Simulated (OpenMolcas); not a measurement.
Run report: W⁴⁺ complex, multiconfigurational calculation

W⁴⁺ with 6 ligands (H2O; tetragonal octahedron, 1.97 Å), with no charges around it. Computed at this level: state-averaged CASSCF, active space 2 electrons in the shell 5d, basis ANO-RCC-VDZP on the metal and ANO-RCC-VDZP on the ligands, DKH2 scalar Hamiltonian, spin-orbit coupling by RASSI with atomic mean-field integrals (OpenMolcas).

## Input
```
&GATEWAY
Coord
19

W 0.0 0.0 0.0
O 1.970000 0.000000 0.000000
H 2.546978 0.779741 0.000000
H 2.546978 -0.779741 0.000000
O 0.000000 1.970000 0.000000
H 0.000000 2.546978 0.779741
H 0.000000 2.546978 -0.779741
O -1.970000 0.000000 0.000000
H -2.546978 0.779741 0.000000
H -2.546978 -0.779741 0.000000
O 0.000000 -1.970000 0.000000
H 0.000000 -2.546978 0.779741
H 0.000000 -2.546978 -0.779741
O 0.000000 0.000000 1.930600
H 0.779741 0.000000 2.507578
H -0.779741 0.000000 2.507578
O 0.000000 0.000000 -1.930600
H 0.779741 0.000000 -2.507578
H -0.779741 0.000000 -2.507578
Basis=W.ANO-RCC-VDZP,H.ANO-RCC-VDZP,O.ANO-RCC-VDZP
Group=XYZ
NoMove
AngMom=0.0 0.0 0.0
AMFI
RICD
&SEWARD
&RASSCF
FileOrb=start.orb
Symmetry=1
Spin=3
nActEl=2 0 0
Inactive=30 34
Ras2=5 0
CIRoot=10 10 1
SDav=10
CIMx=300
Iter=150 100
PrWF=0.3
OrbListing=Nothing
MaxOrb=0
LevShft=1.0
>>> COPY $Project.JobIph JOB001
&RASSCF
FileOrb=start.orb
Symmetry=1
Spin=1
nActEl=2 0 0
Inactive=30 34
Ras2=5 0
CIRoot=15 15 1
SDav=15
CIMx=300
Iter=150 100
PrWF=0.3
OrbListing=Nothing
MaxOrb=0
LevShft=1.0
>>> COPY $Project.JobIph JOB002
&RASSI
NrOfJobIphs=2 10 15
1 2 3 4 5 6 7 8 9 10
1 2 3 4 5 6 7 8 9 10 11 12 13 14 15
IphNames
JOB001
JOB002
EJob
SpinOrbit
DIPRint=1.0
SOCoupling=1000.0
Subsets=2
Property=9
'ANGMOM' 1 'ANGMOM' 2 'ANGMOM' 3 'MLTPL  1' 1 'MLTPL  1' 2 'MLTPL  1' 3
'AMFI' 1 'AMFI' 2 'AMFI' 3
SOProperty=3
'ANGMOM' 1 'ANGMOM' 2 'ANGMOM' 3
```

The file start.orb holds starting orbitals from an earlier step. A driver script formed the levels outside the program, from RASSI's spin-orbit matrix and the active-space energies, averaged over the components of each term or state.

Hardware: 1 thread of Arm Neoverse V1, 24 GiB of memory available, shared host.

Launched with:
```bash
OMP_NUM_THREADS=1 MOLCAS_MEM=2457 MOLCAS_PROJECT=a pymolcas a.inp > a.log  # once for each step of the input, in one work folder
```

## Output (extracts)
```
--- SEWARD ---
Basis set label: W.ANO-RCC...7S6P4D2F1G.

      Electronic valence basis set:
      ------------------
      Associated Effective Charge  74.000000 au
      Associated Actual Charge     74.000000 au
      Nuclear Model: Point charge

      Shell  nPrim  nBasis  Cartesian Spherical Contaminant
         s      24       7        X
         p      21       6        X
         d      15       4                 X
         f      11       2                 X
         g       4       1                 X
                  Relativistic Douglas-Kroll-Hess integrals:
                    - DKH order of Hamiltonian: 2
                    - DKH order of Properties : 0
                  Atomic mean-field integrals
--- RASSCF ---
Wave function specifications:
      -----------------------------

      Number of closed shell electrons         128
      Number of electrons in active shells       2
      Max number of holes in RAS1 space          0
      Max nr of electrons in RAS3 space          0
      Number of inactive orbitals               64
      Number of active orbitals                  5
      Number of secondary orbitals             143
      Spin quantum number                      1.0
      State symmetry                             1
Orbital specifications:
      -----------------------

      Symmetry species                           1   2
                                                ag  au
      Frozen orbitals                            0   0
      Inactive orbitals                         30  34
      Active orbitals                            5   0
      RAS1 orbitals                              0   0
      RAS2 orbitals                              5   0
      RAS3 orbitals                              0   0
      Secondary orbitals                        73  70
      Deleted orbitals                           0   0
      Number of basis functions                108 104
      Number of CSFs                            10
      Number of root(s) required                10
      Iter CI   SX   CI       RASSCF       Energy    max ROT     max BLB   max BLB  Level Ln srch  Step   QN
          iter iter root      energy       change     param      element    value   shift minimum  type update
 Nr of preliminary CI iterations:   1
      Total energies have been shifted. Add               -16000.00 au
        1   1   11    0  -581.53991361    0.00E+00   1.37E-01*  26  33 1  3.56E-01*  0.68   0.00    SX    NO
        2   1   11    0  -582.02201344   -4.82E-01*  7.58E-02   26  33 1  1.98E-01*  0.70   0.00    SX    NO
        3   1   11    0  -582.11684617   -9.48E-02*  3.47E-02   26  33 1  9.18E-02*  0.74   0.00    SX    NO
        4   1   11    0  -582.13831449   -2.15E-02* -1.43E-02   13  38 2 -4.35E-02*  0.76   0.00    SX    NO
        5   1   10    0  -582.14472435   -6.41E-03* -1.82E-02   16  41 2  3.21E-02*  0.76   1.19    QN   YES
        6   1   10    0  -582.14815188   -3.43E-03* -7.42E-03   16  41 2  8.92E-03*  0.76   1.27    QN   YES
        7   1    9    0  -582.14852309   -3.71E-04* -4.12E-03   26  33 1 -4.98E-03*  0.77   1.38    QN   YES
        8   1    9    0  -582.14863155   -1.08E-04* -2.17E-03   26  33 1 -3.25E-03*  0.76   1.53    LS   YES
        9   1    9    0  -582.14864642   -1.49E-05*  1.27E-03   11  36 2 -2.58E-03*  0.76   1.01    QN   YES
       10   1    8    0  -582.14866595   -1.95E-05*  8.15E-04   27  35 1  9.16E-04*  0.76   1.65    LS   YES
       11   1    8    0  -582.14866957   -3.62E-06* -5.33E-04   22  58 1  3.25E-04*  0.76   1.00    QN   YES
       12   1    7    0  -582.14867051   -9.39E-07* -4.16E-04   33  45 1  1.37E-04*  0.76   1.78    LS   YES
       13   1    7    0  -582.14867074   -2.33E-07* -3.57E-04   33  45 1  1.10E-04*  0.76   1.03    QN   YES
       14   1    7    0  -582.14867085   -1.03E-07* -5.35E-04   33  45 1  8.62E-05   0.76   2.50    LS   YES
       15   1    6    0  -582.14867092   -7.40E-08* -3.80E-04   33  45 1  5.02E-05   0.76   1.27    QN   YES
       16   1    6    0  -582.14867096   -4.19E-08* -3.03E-04   19  44 2  2.85E-05   0.76   1.74    QN   YES
       17   1    5    0  -582.14867098   -1.69E-08* -4.52E-05   34  42 2  1.21E-05   0.76   1.16    QN   YES
       18   1    5    0  -582.14867098   -1.78E-09  -1.47E-05   26  33 1 -6.29E-06   0.76   1.40    QN   YES
      Convergence after 18 iterations
       19   1    5    0  -582.14867098   -4.29E-10  -1.47E-05   22  68 1  1.91E-06   0.76   1.40    QN   YES
      Natural orbitals and occupation numbers for root  1
      sym 1:   0.994924   0.994924   0.005076  -0.000000   0.005076
      Natural orbitals and occupation numbers for root  2
      sym 1:   0.994584   0.005416   0.005416   0.994584  -0.000000
      Natural orbitals and occupation numbers for root  3
      sym 1:   0.993915   0.993915  -0.000000   0.006085   0.006085
::    RASSCF root number  1 Total energy: -16582.31861179
::    RASSCF root number  2 Total energy: -16582.31466519
::    RASSCF root number  3 Total energy: -16582.31405772
::    RASSCF root number  4 Total energy: -16582.12724851
::    RASSCF root number  5 Total energy: -16582.12373337
::    RASSCF root number  6 Total energy: -16582.11555749
::    RASSCF root number  7 Total energy: -16582.09380517
::    RASSCF root number  8 Total energy: -16582.08121727
::    RASSCF root number  9 Total energy: -16582.07683437
::    RASSCF root number 10 Total energy: -16581.92097892
--- RASSCF ---
Wave function specifications:
      -----------------------------

      Number of closed shell electrons         128
      Number of electrons in active shells       2
      Max number of holes in RAS1 space          0
      Max nr of electrons in RAS3 space          0
      Number of inactive orbitals               64
      Number of active orbitals                  5
      Number of secondary orbitals             143
      Spin quantum number                      0.0
      State symmetry                             1
Orbital specifications:
      -----------------------

      Symmetry species                           1   2
                                                ag  au
      Frozen orbitals                            0   0
      Inactive orbitals                         30  34
      Active orbitals                            5   0
      RAS1 orbitals                              0   0
      RAS2 orbitals                              5   0
      RAS3 orbitals                              0   0
      Secondary orbitals                        73  70
      Deleted orbitals                           0   0
      Number of basis functions                108 104
      Number of CSFs                            15
      Number of root(s) required                15
      Iter CI   SX   CI       RASSCF       Energy    max ROT     max BLB   max BLB  Level Ln srch  Step   QN
          iter iter root      energy       change     param      element    value   shift minimum  type update
 Nr of preliminary CI iterations:   1
      Total energies have been shifted. Add               -16000.00 au
        1   1   12    0  -582.10408418    0.00E+00   4.57E-03   27  35 1 -4.13E-03*  0.75   0.00    SX    NO
        2   1   11    0  -582.10442180   -3.38E-04*  2.67E-03   27  35 1 -2.85E-03*  0.75   0.00    SX    NO
        3   1   11    0  -582.10452082   -9.90E-05*  1.89E-03   27  35 1 -1.48E-03*  0.75   0.00    SX    NO
        4   1   10    0  -582.10455663   -3.58E-05*  1.26E-03   27  35 1 -8.85E-04*  0.75   0.00    SX    NO
        5   1   10    0  -582.10457145   -1.48E-05*  1.87E-03   29  32 1  4.99E-04*  0.75   2.50    LS   YES
        6   1   10    0  -582.10458051   -9.07E-06*  1.15E-03   19  36 2 -1.80E-03*  0.75   1.09    QN   YES
        7   1   10    0  -582.10458334   -2.83E-06*  1.88E-04   19  36 2  9.46E-04*  0.75   0.75    QN   YES
        8   1    9    0  -582.10458445   -1.11E-06*  2.10E-04   27  35 1  1.54E-04*  0.75   1.32    QN   YES
        9   1    8    0  -582.10458474   -2.90E-07*  1.55E-04   19  36 2 -9.63E-05   0.75   1.27    QN   YES
       10   1    7    0  -582.10458478   -4.15E-08*  1.13E-04   19  36 2 -3.90E-05   0.75   1.31    QN   YES
       11   1    7    0  -582.10458479   -1.02E-08*  1.61E-04   33  45 1  1.84E-05   0.75   1.94    QN   YES
       12   1    7    0  -582.10458480   -8.49E-09  -1.19E-04   19  36 2  2.60E-05   0.75   1.53    QN   YES
      Convergence after 12 iterations
       13   1    7    0  -582.10458480   -3.96E-09  -1.19E-04   19  36 2  1.91E-05   0.75   1.53    QN   YES
      Natural orbitals and occupation numbers for root  1
      sym 1:   0.997314   0.002686   0.002686   0.997314  -0.000000
      Natural orbitals and occupation numbers for root  2
      sym 1:   1.083258   0.003759   0.000802   0.911599   0.000582
      Natural orbitals and occupation numbers for root  3
      sym 1:   0.997110   0.002890   0.000000   0.997110   0.002890
::    RASSCF root number  1 Total energy: -16582.27630754
::    RASSCF root number  2 Total energy: -16582.27488629
::    RASSCF root number  3 Total energy: -16582.27246986
::    RASSCF root number  4 Total energy: -16582.27165002
::    RASSCF root number  5 Total energy: -16582.26928967
::    RASSCF root number  6 Total energy: -16582.21431201
::    RASSCF root number  7 Total energy: -16582.08300251
::    RASSCF root number  8 Total energy: -16582.08026467
::    RASSCF root number  9 Total energy: -16582.07379775
::    RASSCF root number 10 Total energy: -16582.06771357
::    RASSCF root number 11 Total energy: -16582.06077824
::    RASSCF root number 12 Total energy: -16582.05579921
::    RASSCF root number 13 Total energy: -16581.87871989
::    RASSCF root number 14 Total energy: -16581.87092079
::    RASSCF root number 15 Total energy: -16581.81886006
--- RASSI ---
SPIN-FREE ENERGIES:
  (Shifted by EMIN (a.u.) =     -16582.3186117936)

 SF State       Relative EMIN(au)   Rel lowest level(eV)    D:o, cm**(-1)

     1             0.0000000000        0.0000000000              0.0000
     2             0.0039466030        0.1073925398            866.1792
     3             0.0045540730        0.1239226391            999.5035
    11             0.0423042545        1.1511574092           9284.7107
    12             0.0437255082        1.1898316918           9596.6398
    13             0.0461419379        1.2555860953          10126.9848
    14             0.0469617701        1.2778948643          10306.9172
    15             0.0493221258        1.3421234143          10824.9554
    16             0.1042997802        2.8381416044          22891.1558
     4             0.1913632816        5.2072601684          41999.3857
     5             0.1948784207        5.3029119763          42770.8695
     6             0.2030543004        5.5253889961          44565.2677
     7             0.2248066206        6.1172997839          49339.3502
    17             0.2356092871        6.4112553153          51710.2614
     8             0.2373945247        6.4598341053          52102.0758
    18             0.2383471221        6.4857555988          52311.1467
     9             0.2417774260        6.5790989245          53064.0114
    19             0.2448140413        6.6617294362          53730.4715
    20             0.2508982282        6.8272885955          55065.7961
    21             0.2578335522        7.0160083770          56587.9238
    22             0.2628125873        7.1514948223          57680.6957
    10             0.3976328721       10.8201416680          87270.3280
    23             0.4398919051       11.9700685356          96545.1137
    24             0.4476910065       12.1822928961          98256.8186
    25             0.4997517295       13.5989373398         109682.8266
     Dipole printing threshold changed to   1.00000000E+00
Eigenvalues of complex Hamiltonian:
   -----------------------------------
  (Shifted by EMIN (a.u.) =     -16582.3186117936)

 SO State       Relative EMIN(au)   Rel lowest level(eV)    D:o, cm**(-1)

     1            -0.0101467381        0.0000000000              0.0000
     2            -0.0089163358        0.0334809532            270.0421
     3            -0.0086750044        0.0400479141            323.0082
     4            -0.0074542236        0.0732670517            590.9386
     5            -0.0066224385        0.0959010765            773.4943
     6             0.0080857598        0.4961315432           4001.5708
     7             0.0084436823        0.5058711093           4080.1257
     8             0.0101284901        0.5517170645           4449.8982
     9             0.0134225115        0.6413519552           5172.8524
    10             0.0419345353        1.4172036457          11430.5183
    11             0.0442168498        1.4793085864          11931.4284
    12             0.0455600805        1.5158597558          12226.2335
    13             0.0463895884        1.5384318160          12408.2894
    14             0.0495001335        1.6230740612          13090.9752
    15             0.1051886350        3.1384353837          25313.1885
    16             0.1879454347        5.3903626250          43476.2066
    17             0.1887781084        5.4130208308          43658.9573
    18             0.1904106633        5.4574449127          44017.2617
    19             0.1935819145        5.5437390545          44713.2709
    20             0.1967216241        5.6291749055          45402.3575
    21             0.1968011525        5.6313389837          45419.8120
    22             0.2026268617        5.7898646065          46698.4074
    23             0.2028886013        5.7969869032          46755.8526
    24             0.2032317308        5.8063239338          46831.1608
    25             0.2222619371        6.3241622268          51007.8083
    26             0.2226798919        6.3355353569          51099.5388
    27             0.2245982417        6.3877363155          51520.5679
    28             0.2332417336        6.6229377095          53417.5951
    29             0.2338107668        6.6384218923          53542.4834
    30             0.2346111581        6.6602016504          53718.1490
    31             0.2376016970        6.7415783601          54374.4965
    32             0.2392132094        6.7854298460          54728.1826
    33             0.2456689406        6.9610992416          56145.0518
    34             0.2464586924        6.9825894819          56318.3823
    35             0.2475298551        7.0117373032          56553.4753
    36             0.2476214913        7.0142308508          56573.5871
    37             0.2579247416        7.2945965755          58834.8892
    38             0.2606770225        7.3694899527          59438.9450
    39             0.2650881259        7.4895221915          60407.0703
    40             0.4004804059       11.1737338191          90122.2411
    41             0.4004904023       11.1740058349          90124.4350
Weights of the five most important spin-orbit-free states for each spin-orbit state.

 SO State  Total energy (au)           Spin-free states, spin, and weights
 -------------------------------------------------------------------------------------------------------
    1        -0.010147       1 1.0  0.7112    2 1.0  0.1486    3 1.0  0.0967   15 0.0  0.0318    4 1.0  0.0053
    2        -0.008916       1 1.0  0.5928    2 1.0  0.3691   14 0.0  0.0285    4 1.0  0.0036   20 0.0  0.0032
    3        -0.008675       1 1.0  0.6071    3 1.0  0.3534   13 0.0  0.0301   17 0.0  0.0038    6 1.0  0.0032
    4        -0.007454       3 1.0  0.4860    2 1.0  0.4563   12 0.0  0.0430    5 1.0  0.0067    1 1.0  0.0026
    5        -0.006622       2 1.0  0.4928    3 1.0  0.4590   11 0.0  0.0383   18 0.0  0.0036    4 1.0  0.0028
    6         0.008086       2 1.0  0.6070    1 1.0  0.3861    5 1.0  0.0028    4 1.0  0.0015   19 0.0  0.0013
    7         0.008444       3 1.0  0.6210    1 1.0  0.3721    5 1.0  0.0022   21 0.0  0.0014   13 0.0  0.0013
    8         0.010128       3 1.0  0.5132    2 1.0  0.4810    4 1.0  0.0018    6 1.0  0.0016   22 0.0  0.0012
    9         0.013423       3 1.0  0.3705    2 1.0  0.3484    1 1.0  0.2419   16 0.0  0.0340    9 1.0  0.0018
   10         0.041935      11 0.0  0.9480    3 1.0  0.0210    2 1.0  0.0194    4 1.0  0.0050    6 1.0  0.0040
   11         0.044217      12 0.0  0.9479    3 1.0  0.0230    2 1.0  0.0206    7 1.0  0.0044    8 1.0  0.0031
   12         0.045560      13 0.0  0.9547    3 1.0  0.0190    1 1.0  0.0142    5 1.0  0.0054    6 1.0  0.0038
```

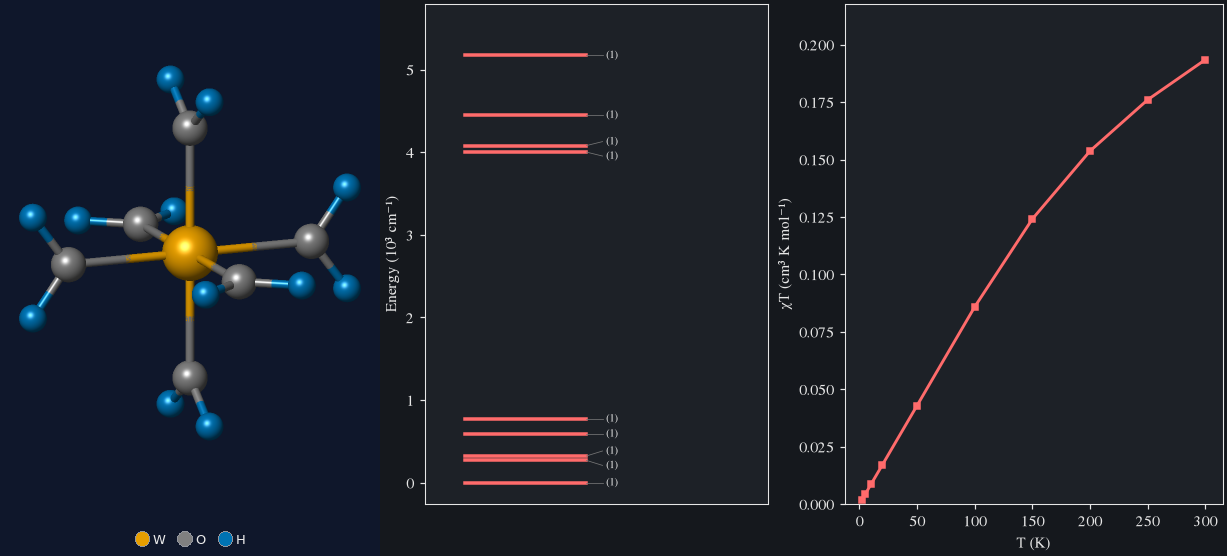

**Figure 1.** W⁴⁺ (5d²) with 6 ligands, H₂O, at 1.97 Å (arrangement: tetragonal octahedron, Ci), axial distortion 0.98, and its levels and susceptibility. Labels give the representation in O, Td, D4 or D3 as the site allows (double group for half-integer spin) where it could be assigned and, in brackets, the degeneracy; spin-free states, where drawn, share the zero of the spin-orbit levels. Powder susceptibility by Van Vleck's formula. The ground level is non-degenerate, 97 % from states of spin multiplicity 3. The next level lies at 270 cm⁻¹. χT is close to 0 cm³ K mol⁻¹ at 2 K and 0.193 at 300 K, an effective moment of 1.24 μB. The active orbitals hold 71 to 85 % metal character (Löwdin), and the Mulliken charge of the metal is +3.11.

## Key numbers

- outcome: converged
- energy of the lowest spin-free term: −16582.31861 hartree
- energy of the lowest spin-orbit level: −16582.32876 hartree
- largest spread among components of a term: 0.0 cm⁻¹
- wall time: 70 s
- peak memory: 0.6 GiB

## Notes

Without dynamic correlation the splittings between terms come out too large, often by 20 to 50 %. Limits: covalent bonds, ligand orbitals missing from the active space; distances are set from ionic radii, not optimised.
